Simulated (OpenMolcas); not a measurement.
# SiNH4 (SMILES N[SiH2]): a chain of runs

We compute a series of 13 runs (UHF/cc-pVDZ-DK, CASSCF(7,6)/cc-pVDZ-DK, DMRG(7,6)/cc-pVDZ-DK, CASPT2[IPEA 0.5](7,6)/cc-pVDZ-DK, MC-PDFT[ftLSDA](7,6)/cc-pVDZ-DK, SC-NEVPT2(7,6)/cc-pVDZ-DK, CASPT2(7,6)/cc-pVDZ-DK, MC-PDFT[trevPBE](7,6)/cc-pVDZ-DK, and more) of H4NSi. 

Program for the calculation: OpenMolcas 26.06.

1 further run of the same task is left out (it didn't finish).

## 1. Starting point

The species is SiNH4 (6 atoms), meant as a doublet with charge 0. SMILES: `N[SiH2]`. Geometry: relaxed at PBE0-D4/def2-TZVP. This is one conformer, not always the lowest.

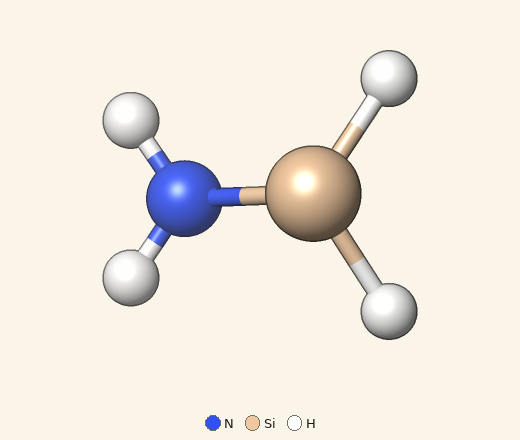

The structure, seen from a chosen angle (nitrogen blue, silicon light orange, hydrogen white).

## 2. The energy at UHF/cc-pVDZ-DK (DKH2, RICD fitting) (run 1)

input.xyz reads:

```xyz
6

N     -0.062300    -0.863500     0.020900
Si     0.307400     0.815300     0.161600
H      0.565000    -1.475900    -0.476400
H     -0.503600    -1.346500     0.787600
H      0.657400     1.307800    -1.204100
H     -0.921600     1.498900     0.664300
```

step1.input reads:

```
&GATEWAY
Coord=input.xyz
Basis=cc-pVDZ-DK
Group=NoSym
RICD
&SEWARD
Relativistic=R02E00
&SCF
UHF
Spin=2
PrOrbitals=1 2
```

The run is started by

```sh
$ export MOLCAS_MEM=1860
$ pymolcas step1.input > step1.log
```

Log:

```text
--- Start Module: gateway ---
[...]
--- Stop Module: gateway /rc=_RC_ALL_IS_WELL_ ---
--- Start Module: seward ---
[...]
      Basis functions           52
--- Stop Module: seward /rc=_RC_ALL_IS_WELL_ ---
--- Start Module: scf ---
[...]
       Convergence after  12 Iterations
[...]
::    Total SCF energy                               -346.3166061393
[...]
      Total spin, S                                     0.5028351310
[...]
      Total electronic charge=   25.000000
      Total            charge=   -0.000000
[...]
      Dipole Moment (debye):
      Origin of the operator (angstrom)=    0.1635    0.2326    0.0996
                   X=  4.9863E-01               Y= -1.3306E+00               Z=  5.5752E-01           Total=  1.5264E+00
      Quadrupole Moment (debye*angstrom):
[...]
--- Stop Module: scf /rc=_RC_ALL_IS_WELL_ ---
[...]
```

Wall time 2.2 s (1 thread of Arm Neoverse V1, shared host).

## 3. The vertical excitations at CASSCF(7,6)/cc-pVDZ-DK (DKH2, RICD fitting, 3 states averaged) (run 2)

input.xyz is that of step 2.

step2.input reads:

```
&GATEWAY
COORD=input.xyz
BASIS=cc-pVDZ-DK
GROUP=NoSym
RICD
&SEWARD
RELATIVISTIC=R02E00
&RASSCF
FILEORB=$CurrDir/step1.UnaOrb
SPIN=2
NACTEL=7 0 0
INACTIVE=9
RAS2=6
CIROOT=3 3 1
ORBLISTING=Nothing
ORBAPPEAR=Compact
```

The run is started by

```sh
$ export MOLCAS_MEM=1860
$ pymolcas step2.input > step2.log
```

Log:

```text
--- Start Module: gateway ---
[...]
--- Stop Module: gateway /rc=_RC_ALL_IS_WELL_ ---
--- Start Module: seward ---
[...]
      Basis functions           52
--- Stop Module: seward /rc=_RC_ALL_IS_WELL_ ---
--- Start Module: rasscf ---
[...]
      Number of active orbitals                  6
[...]
      Spin quantum number                      0.5
[...]
      Active orbitals                            6
[...]
      Number of CSFs                           210
[...]
      Number of root(s) required                 3
[...]
      Convergence after 27 iterations
[...]
      printout of CI-coefficients larger than  0.05 for root  1
      energy=    -346.346401
      conf/sym  111111     Coeff  Weight
             1  222u00   0.77828 0.60572
             4  22u200  -0.60686 0.36827
             8  22ud0u   0.05099 0.00260
[...]
      Natural orbitals and occupation numbers for root  1
      sym 1:   1.999848   1.980539   1.977991   1.003515   0.017130   0.020976
      Natural orbitals and occupation numbers for root  2
      sym 1:   1.999889   1.981332   1.010728   1.966458   0.014634   0.026960
      Natural orbitals and occupation numbers for root  3
      sym 1:   1.000000   1.981059   1.998959   1.983098   0.017220   0.019664
      ************************************************************************************************************************
      *                                                    Final results                                                     *
[...]
::    RASSCF root number  1 Total energy:   -346.34640076
::    RASSCF root number  2 Total energy:   -346.14460718
::    RASSCF root number  3 Total energy:   -346.09330672
[...]
      Total electronic charge=   25.000000
      Total            charge=   -0.000000
[...]
      Dipole Moment (debye):
      Origin of the operator (angstrom)=    0.1635    0.2326    0.0996
                   X= -2.1597E+00               Y= -7.3582E-02               Z= -1.8168E+00           Total=  2.8232E+00
      Quadrupole Moment (debye*angstrom):
[...]
--- Stop Module: rasscf /rc=_RC_ALL_IS_WELL_ ---
[...]
```

Run time: 4.5 s. Hardware: 1 thread of Arm Neoverse V1, shared host.

The roots found:

```tsv
excited state	energy (eV)
1	5.491
2	6.887
```

Runs 3 to 8 aren't shown in full; the table further down has their settings and results.

## 4. The excited states at CASPT2(7,6)/cc-pVDZ-DK (DKH2, RICD fitting, ipea shift 0.25 Eh, pt2 variant MS, 3 states averaged) (run 9)

input.xyz is that of step 3.

step9.inp reads:

```
* H4NSi CASPT2
>>> EXPORT MOLCAS_PRINT=2
&GATEWAY
Coord=input.xyz
Basis=cc-pVDZ-DK
Group=NoSym
RICD
&SEWARD
Relativistic=R02E00
&RASSCF
FileOrb=$CurrDir/step2.RasOrb
Spin=2
Nactel=7 0 0
Inactive=9
Ras2=6
CIRoot=3 3 1
OrbListing=Nothing
OrbAppear=Compact
&CASPT2
Multistate=all
IPEA=0.25
Imaginary=0.2
Properties
```

The run is started by

```sh
$ export MOLCAS_MEM=1860
$ pymolcas step9.inp > step9.log
```

Log:

```text
--- Start Module: gateway ---
[...]
--- Stop Module: gateway /rc=_RC_ALL_IS_WELL_ ---
[...]
      Basis functions           52
[...]
--- Start Module: rasscf ---
[...]
      Number of active orbitals                  6
[...]
      Spin quantum number                      0.5
[...]
      Active orbitals                            6
[...]
      Number of CSFs                           210
[...]
      Number of root(s) required                 3
[...]
      Convergence after  5 iterations
[...]
      printout of CI-coefficients larger than  0.05 for root  1
      energy=    -346.346401
      conf/sym  111111     Coeff  Weight
             1  222u00   0.77836 0.60585
             4  22u200  -0.60675 0.36815
             8  22ud0u   0.05101 0.00260
[...]
      Natural orbitals and occupation numbers for root  1
      sym 1:   1.999848   1.980541   1.977991   1.003515   0.017128   0.020977
      Natural orbitals and occupation numbers for root  2
      sym 1:   1.999889   1.981334   1.010731   1.966447   0.014632   0.026967
      Natural orbitals and occupation numbers for root  3
      sym 1:   1.000000   1.981060   1.998959   1.983100   0.017218   0.019663
      ************************************************************************************************************************
      *                                                    Final results                                                     *
[...]
::    RASSCF root number  1 Total energy:   -346.34640054
::    RASSCF root number  2 Total energy:   -346.14460851
[...]
--- Stop Module: rasscf /rc=_RC_ALL_IS_WELL_ ---
[...]
--- Start Module: caspt2 ---
[...]
      Total electronic charge=   25.000000
      Total            charge=   -0.000000
[...]
      Dipole Moment (debye):
      Origin of the operator (angstrom)=    0.1635    0.2326    0.0996
                   X= -1.8227E+00               Y= -5.9545E-01               Z= -1.4785E+00           Total=  2.4213E+00
      Quadrupole Moment (debye*angstrom):
[...]
::    CASPT2 Root  3     Total energy:   -346.35045086
[...]
::    MS-CASPT2 Root  1     Total energy:   -346.58320268
::    MS-CASPT2 Root  2     Total energy:   -346.39190612
::    MS-CASPT2 Root  3     Total energy:   -346.35045086
[...]
--- Stop Module: caspt2 /rc=_RC_ALL_IS_WELL_ ---
[...]
```

It took 4.8 s on 1 thread of Arm Neoverse V1, shared host.

The roots found:

```tsv
excited state	energy (eV)
1	5.205
2	6.333
```

Runs 10 to 12 aren't shown in full; the table further down has their settings and results.

## 5. A structure relaxation at CASSCF(7,6)/cc-pVDZ-DK (DKH2, RICD fitting) (run 13)

input.xyz is that of step 4.

step13.inp reads:

```
* H4NSi CASSCF

&GATEWAY
 Coord=input.xyz
 Basis=cc-pVDZ-DK
 Group=NoSym
 RICD
>>> COPY $CurrDir/step2.RasOrb $Project.RasOrb
>>> EXPORT MOLCAS_MAXITER=40
>>> Do While

&SEWARD
 Relativistic=R02E00

&RASSCF
 FileOrb=$Project.RasOrb
 Spin=2
 Nactel=7 0 0
 Inactive=9
 Ras2=6
 OrbListing=Nothing
 OrbAppear=Compact

&SLAPAF
>>> EndDo
```

The run is started by

```sh
$ export MOLCAS_MEM=1860
$ pymolcas step13.inp > step13.log
```

Log, cut to the lines that bear on the results:

```text
--- Start Module: gateway ---
[...]
      Basis functions           52
[...]
      Number of active orbitals                  6
[...]
      Spin quantum number                      0.5
[...]
      Active orbitals                            6
[...]
      Number of CSFs                           210
[...]
      Number of root(s) required                 1
[...]
      Convergence after 32 iterations
[...]
      printout of CI-coefficients larger than  0.05 for root  1
      energy=    -346.355718
      conf/sym  111111     Coeff  Weight
             1  222u00  -0.98977 0.97964
      Natural orbitals and occupation numbers for root  1
      sym 1:   1.999692   1.981590   1.980081   1.002494   0.016790   0.019353
      ************************************************************************************************************************
      *                                                    Final results                                                     *
[...]
::    RASSCF root number  1 Total energy:   -346.35571789
[...]
      Convergence after  4 iterations
[...]
      Natural orbitals and occupation numbers for root  1
      sym 1:   1.999683   1.980933   1.978936   1.002668   0.016871   0.020909
      ************************************************************************************************************************
      *                                                    Final results                                                     *
[...]
::    RASSCF root number  1 Total energy:   -346.35670443
[...]
      Total electronic charge=   25.000000
      Total            charge=   -0.000000
[...]
      Dipole Moment (debye):
      Origin of the operator (angstrom)=    0.1478    0.2264    0.0870
                   X=  5.7134E-01               Y= -1.4024E+00               Z=  6.2635E-01           Total=  1.6387E+00
      Quadrupole Moment (debye*angstrom):
[...]
```

Run time: 22 s. Hardware: 1 thread of Arm Neoverse V1, shared host.

Step by step:

```tsv
step	energy from the first frame kept (eV)	largest force (eV/Å)
0	0.0000	1.3909
1	-0.0088	0.8027
2	-0.0177	0.2357
3	-0.0234	0.1540
4	-0.0263	0.0630
5	-0.0267	0.0349
6	-0.0268	0.0047
```

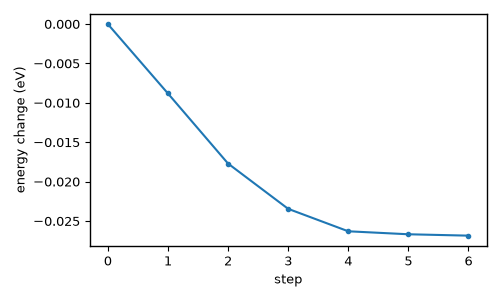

Energy along the run.

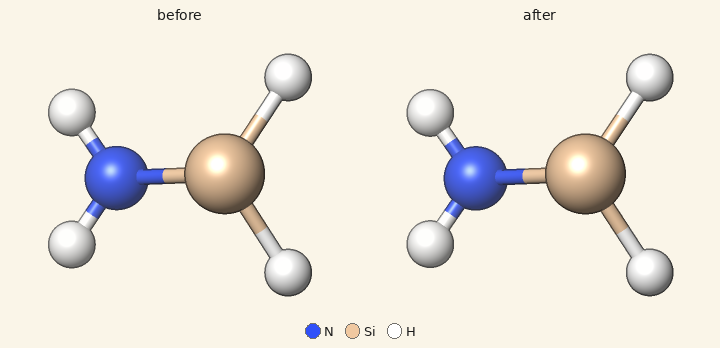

Before and after, at one scale.

After the run. Bond lengths: N1–Si2 1.769 Å, N1–H3 1.004 Å, N1–H4 1.004 Å, Si2–H5 1.491 Å, Si2–H6 1.491 Å. Angles: N1–Si2–H5 107.9°, N1–Si2–H6 107.9°, Si2–N1–H3 117.4°, Si2–N1–H4 117.4°, H5–Si2–H6 110.4°, H3–N1–H4 110.5°.

## 6. Overview of the runs

```tsv
run	level	starting guess	task	partner	energy (Eh)	dipole moment (D) of the reference	wall time
1	UHF/cc-pVDZ-DK (DKH2, RICD fitting)	–	energy	base	-346.316606	1.53	2.2 s
2	CASSCF(7,6)/cc-pVDZ-DK (DKH2, RICD fitting, 3 states averaged)	orbitals of step 1	excited	base	-346.346401	2.16	4.5 s
3	DMRG(7,6)/cc-pVDZ-DK (DKH2, RICD fitting, bond dimension 64)	orbitals of step 2	energy	base	-346.355718	1.77	34 s
4	CASPT2[IPEA 0.5](7,6)/cc-pVDZ-DK (DKH2, RICD fitting, ipea shift 0.5 Eh, pt2 variant MS, 3 states averaged, second multiplicity 4)	orbitals of step 2	spin-orbit	base	-346.580647	–	11 s
5	MC-PDFT[ftLSDA](7,6)/cc-pVDZ-DK (DKH2, RICD fitting, hybrid share 0.25, 3 states averaged)	orbitals of step 2	excited	base	-346.181435	–	3.9 s
6	SC-NEVPT2(7,6)/cc-pVDZ-DK (DKH2, RICD fitting, multiplet size 2, pt2 variant QD-SC-NEVPT2, 3 states averaged)	orbitals of step 2	magnetism	base	-346.574003	–	4.2 s
7	CASPT2(7,6)/cc-pVDZ-DK (DKH2, RICD fitting, ipea shift 0.25 Eh, pt2 variant SS, real shift 0.1 Eh, 3 states averaged)	orbitals of step 2	excited	base	-346.582874	2.16	4.2 s
8	MC-PDFT[trevPBE](7,6)/cc-pVDZ-DK (DKH2, RICD fitting, hybrid share 0.25, 3 states averaged)	orbitals of step 2	excited	base	-346.942706	2.16	4.5 s
9	CASPT2(7,6)/cc-pVDZ-DK (DKH2, RICD fitting, ipea shift 0.25 Eh, pt2 variant MS, 3 states averaged)	orbitals of step 2	excited	base	-346.583203	2.16	4.8 s
10	CASSCF(7,6)/cc-pVDZ-DK (DKH2, RICD fitting, root 2, 3 states averaged)	orbitals of step 2	gradient	base	-346.144609	–	3.9 s
11	CASSCF(7,6)/cc-pVDZ-DK (DKH2, RICD fitting, 3 states averaged)	orbitals of step 2	excited	base	-346.346401	2.16	2.9 s
12	MC-PDFT[ftrevPBE](6,6)/cc-pVDZ-DK (DKH2, RICD fitting, 3 states averaged)	orbitals of step 2	excited	cation	-346.960010	–	9 s
13	CASSCF(7,6)/cc-pVDZ-DK (DKH2, RICD fitting)	orbitals of step 2	optimise	base	-346.356704	1.64	22 s
```

## 7. Outcome

| quantity | value |
| --- | --- |
| run 13, CASSCF(7,6)/cc-pVDZ-DK: total energy at the end | -346.35670 Eh |
| run 13, CASSCF(7,6)/cc-pVDZ-DK: dipole moment (CASSCF density) | 1.64 D |

All runs together took 1.8 min, the longest 34 s.
